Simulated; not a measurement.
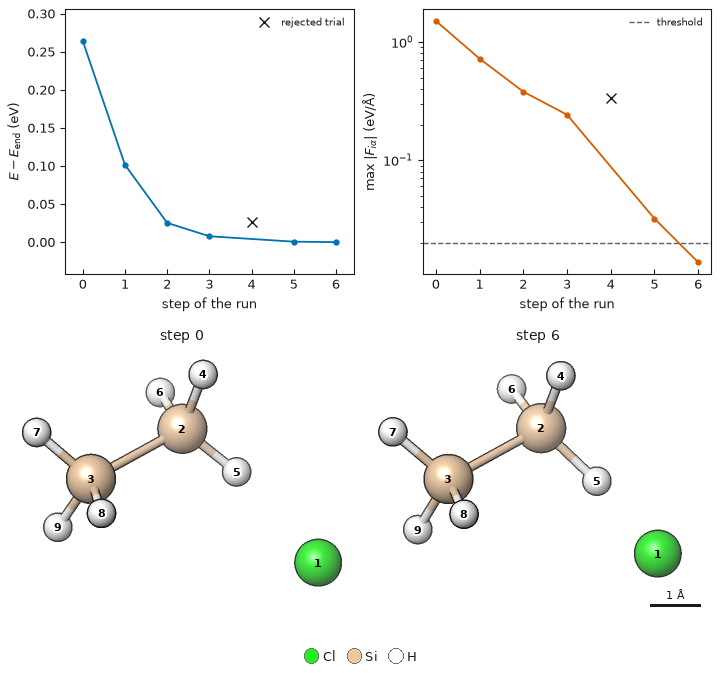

First and last geometry of a relaxation of Si2H6Cl (charge −1), with the history of the run. Style: ball-and-stick. Shown at a tilt.

The run prepares the start of a later molecular dynamics calculation, from a guessed geometry.

Method: RKS PBE0/def2-SVP.

Input file:
```yaml
crystal:
  periodic: [false, false, false]
  atoms:
    - { symbol: Cl, position_ang: [-0.0053, -0.0088, -3.8704] }
    - { symbol: Si, position_ang: [-0.6944, 0.7335, -0.1483] }
    - { symbol: Si, position_ang: [0.6805, -0.7217, 0.9826] }
    - { symbol: H, position_ang: [-0.224, 2.1095, 0.1134] }
    - { symbol: H, position_ang: [-0.8547, 0.4808, -1.5562] }
    - { symbol: H, position_ang: [-2.015, 0.7185, 0.5233] }
    - { symbol: H, position_ang: [0.8127, -0.4185, 2.4243] }
    - { symbol: H, position_ang: [2.0746, -0.7744, 0.5331] }
    - { symbol: H, position_ang: [0.2258, -2.1189, 0.9983] }
total_charge: -1
basis:
  gaussian: { orbitals: def2-SVP }
hamiltonian:
  xc: pbe0
relax:
  f_tol: 0.02
  max_steps: 40
scf:
  lower_state_search: "off"
output:
  orbitals: {}
```

Launched with:
```bash
dft run input.yaml --threads 2 --pin off --max-ram 3072MiB --backend cpu --events-out ev --progress --plain --runs-dir out
```

> What do the curves and the structures tell?

It converged. The energy falls by 0.264 eV in 5 accepted moves (6 points after the start). The largest force component goes from 1.5 to 0.014 eV/Å. The line search rejected the trial step at point 4 of the run, counted from 0. Cl1 moves most after the best rigid fit: 0.38 Å. By element the largest moves are Cl 0.38 Å, H 0.21 Å, Si 0.09 Å. Among the contacts that change: Cl1–H5 2.513 → 1.984 Å, Si2–H5 1.439 → 1.573 Å, Si2–Si3 2.299 → 2.347 Å, Si3–H8 1.466 → 1.500 Å. Among the angles between lasting bonds that change: H5–Si2–H6 110.0° → 121.6°, Si3–Si2–H5 115.9° → 109.6°, Si3–Si2–H6 107.7° → 103.2°. The run took 13 s on 2 threads of Arm Neoverse N1 (shared host), peak memory 0.14 GiB.

| step | E − E(0), eV | largest force component, eV/Å | note |
| --- | --- | --- | --- |
| 0 | 0.0000 | 1.5102 |  |
| 1 | -0.1626 | 0.7234 |  |
| 2 | -0.2388 | 0.3800 |  |
| 3 | -0.2565 | 0.2424 |  |
| 4 | -0.2380 | 0.3372 | rejected |
| 5 | -0.2636 | 0.0320 |  |
| 6 | -0.2642 | 0.0137 |  |

Limits of the set-up: the start holds two separate molecules, 2.5 Å apart at their closest, whose relative position is a soft coordinate and is computed without a dispersion correction; the basis has no diffuse functions, which an anion needs.
